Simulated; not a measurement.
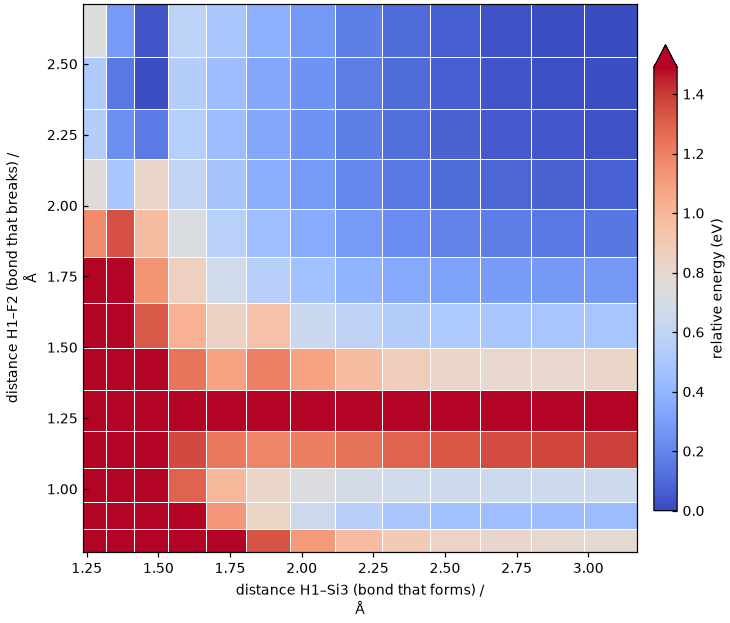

Energy landscape of the reacting system FH4Si (fragments FH + H₃Si where the first distance is long, FH₃Si + H where the second is long), spin multiplicity 2. First axis: distance H1–Si3 (bond that forms). Second axis: distance H1–F2 (bond that breaks). Relaxed at each point: all other coordinates. The grid has 13 × 13 points. Points are written as (first, second). Energies: eV, counted from the lowest grid point. Energies and slopes of some neighbouring points disagree (a jump in structure or state, or too coarse a mesh). Method: UKS BHLYP-D4/def2-SVP.

The picture shows one coloured cell a grid point, one colour for all values above the top of the scale. 

### Describe this landscape.

The lowest grid point is at (3.078 Å, 2.619 Å). It lies in a valley that leaves the map towards separated partners. Some other grid points that lie below all their computed neighbours, which need not make them true minima: (1.470 Å, 2.433 Å) (0.007 eV higher). The energy also falls towards the edge at (3.078 Å, 0.900 Å) (0.43 eV above the lowest), where a further well may lie outside the range. The highest grid point, (1.278 Å, 0.819 Å), lies 4.77 eV above the lowest.

Each point was launched as `dft run input.yaml --threads 1 --pin off --max-ram 2560MiB --backend cpu --events-out ev --progress --plain --runs-dir out`. The whole map (169 points run) took 28 min on 1 thread of Arm Neoverse V1, with other jobs on the host.
